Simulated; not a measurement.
```xyz
4
charge 0, multiplicity 2
C    -0.4111    0.9095   -0.3704
B     0.1910   -1.1559    0.0324
Br    0.7974    0.4489    1.1397
H    -0.5772   -0.2025   -0.8017
```

What structure does this define?

Formula CHBBr. The point group is Cs. It is an open-shell species. All atoms lie on one plane. Coordination: 1 C bent; 1 Br bent.

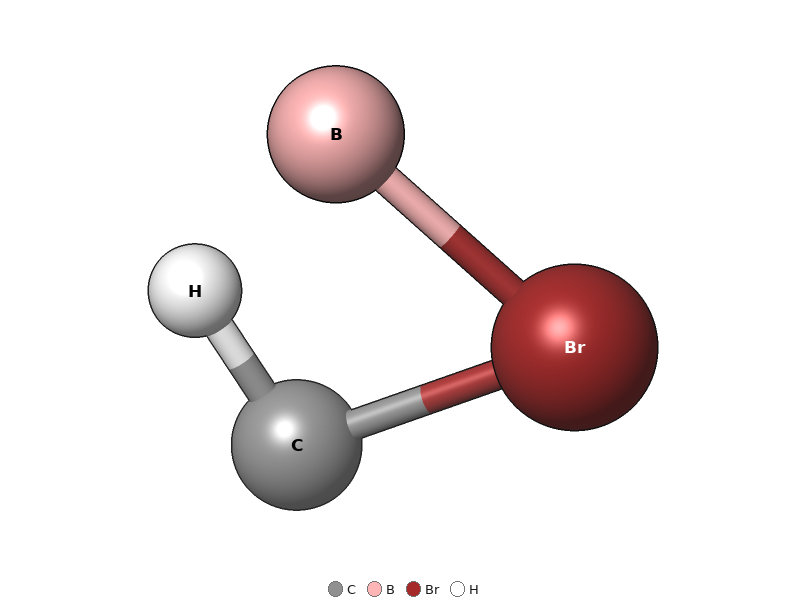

(Drawn from a calculation with the program.)

The wB97M-V/def2-TZVPP run behind this (4 atoms in its input) took 3.4 s of wall time on 2 threads of AMD EPYC 9R45. The host was shared with other jobs. The program was a development build.
